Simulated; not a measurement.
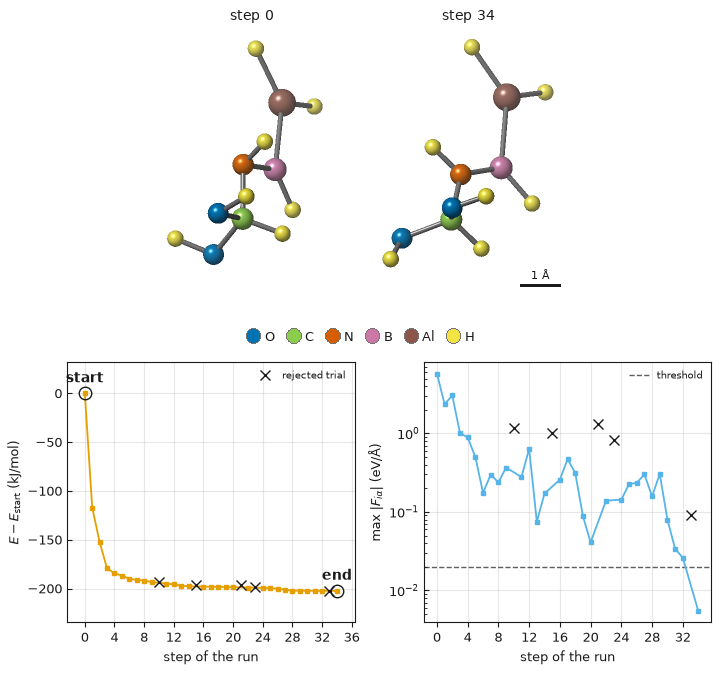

First and last geometry of a relaxation of CH$_{7}$AlBNO$_{2}$, with the history of the run. Style: ball-and-stick. Shown from a free direction.

The run was meant to prepare an end point of a later path (hydrogen shift) calculation, from a guessed geometry; whether the relaxed structure still is that end point isn't judged here.

These are results of RHF/def2-SVP, not measurements.

The input:
```yaml
crystal:
  periodic: [false, false, false]
  atoms:
    - { symbol: O, position_ang: [0.7402, -2.5958, -0.3248] }
    - { symbol: C, position_ang: [-0.2175, -1.5209, -0.0442] }
    - { symbol: O, position_ang: [-0.7849, -1.7304, 1.2222] }
    - { symbol: "N", position_ang: [0.5535, -0.2106, -0.0993] }
    - { symbol: B, position_ang: [-0.5023, 0.9373, 0.0357] }
    - { symbol: Al, position_ang: [0.1992, 2.902, 0.0679] }
    - { symbol: H, position_ang: [0.8788, -2.5191, -1.312] }
    - { symbol: H, position_ang: [-1.0115, -1.5289, -0.7902] }
    - { symbol: H, position_ang: [0.0138, -1.7112, 1.915] }
    - { symbol: H, position_ang: [0.9122, -0.1197, -1.0202] }
    - { symbol: H, position_ang: [-1.6743, 0.7576, 0.2148] }
    - { symbol: H, position_ang: [1.7817, 3.1752, -0.0806] }
    - { symbol: H, position_ang: [-0.8684, 4.1296, 0.2306] }
basis:
  gaussian: { orbitals: def2-SVP }
hamiltonian:
  xc: hf
relax:
  f_tol: 0.02
  max_steps: 50
output:
  orbitals: {}
```

Launched with:
```bash
dft run input.yaml --threads 2 --pin off --max-ram 3072MiB --backend cpu --events-out ev --progress --plain --runs-dir out
```

**Did the run converge, and what did it change?**

It converged. The atom that moves furthest after the best rigid fit is H10 (1.45 Å). By element the largest moves are H 1.45 Å, O 0.89 Å, N 0.41 Å, Al 0.28 Å, B 0.27 Å, C 0.24 Å. Some distances before and after: N4–B5 1.565 → 1.397 Å, O3–H9 1.057 → 0.946 Å, C2–N4 1.521 → 1.428 Å, B5–Al6 2.086 → 2.169 Å. Bond angles that change, for instance: C2–N4–B5 106.7° → 127.1°, B5–N4–H10 104.9° → 121.4°, N4–B5–H11 124.2° → 115.6°. Among other motions, groups turn about C2–O3 by about 100°. After 29 accepted moves (34 points after the start) the energy has fallen by 202.4 kJ/mol. The largest force component goes from 5.8 to 0.0055 eV/Å. The line search rejected the trial steps at points 10, 15, 21, 23, 33 of the run, counted from 0. Cost: 3.4 min on 2 threads of AMD EPYC 7B13 (Zen 3) (shared host), peak memory 0.29 GiB.

| step | E − E(0), kJ/mol | largest force component, eV/Å | note |
| --- | --- | --- | --- |
| 0 | 0.00 | 5.7748 |  |
| 1 | -117.04 | 2.3532 |  |
| 2 | -152.49 | 3.0385 |  |
| 3 | -179.25 | 1.0077 |  |
| 4 | -184.42 | 0.8879 |  |
| 5 | -186.63 | 0.5015 |  |
| 6 | -189.97 | 0.1746 |  |
| 7 | -191.16 | 0.2980 |  |
| 8 | -191.74 | 0.2372 |  |
| 9 | -193.42 | 0.3675 |  |
| 10 | -192.82 | 1.1733 | rejected |
| 11 | -194.86 | 0.2781 |  |
| 13 | -197.10 | 0.0749 |  |
| 14 | -197.59 | 0.1717 |  |
| 15 | -196.17 | 1.0003 | rejected |
| 16 | -198.01 | 0.2568 |  |
| 18 | -198.21 | 0.3129 |  |
| 19 | -198.38 | 0.0881 |  |
| 20 | -198.62 | 0.0410 |  |
| 21 | -196.04 | 1.3049 | rejected |
| 23 | -198.44 | 0.8340 | rejected |
| 24 | -199.26 | 0.1434 |  |
| 25 | -199.54 | 0.2265 |  |
| 26 | -200.17 | 0.2344 |  |
| 28 | -202.18 | 0.1582 |  |
| 29 | -202.24 | 0.3039 |  |
| 30 | -202.31 | 0.0792 |  |
| 31 | -202.34 | 0.0339 |  |
| 33 | -202.35 | 0.0900 | rejected |
| 34 | -202.36 | 0.0055 |  |

Limits of the set-up: Hartree-Fock leaves out electron correlation.
